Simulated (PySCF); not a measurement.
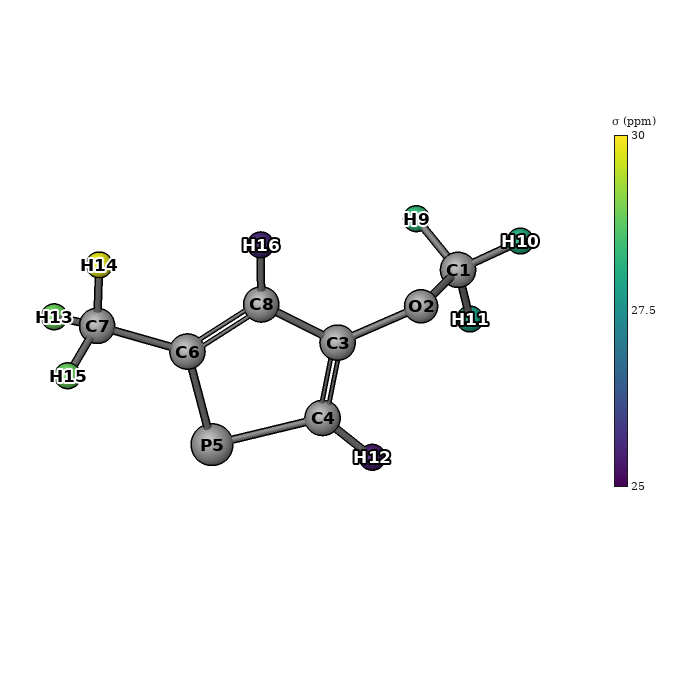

Atoms are coloured by their isotropic NMR shieldings (H only, the others grey). State: charge −1, singlet. Geometry: an image of a reaction path computed with GFN2-xTB, not a minimum. Method: GIAO PBE0/pcSseg-1 NMR shielding, non-relativistic, gas phase (PySCF 2.14.0).

Give the isotropic NMR shieldings of the H atoms atom by atom.

```tsv
atom	σ (ppm)
H9	28.33
H10	28.08
H11	27.85
H12	25.42
H13	28.86
H14	29.78
H15	28.83
H16	25.58
```

Run time: the PBE0/pcSseg-1 NMR shielding run behind this (16 atoms in its input) took 25 s of wall time on one thread of Intel Xeon Platinum 8488C, with a peak memory of 0.83 GiB. The host was shared, so the time is rough.
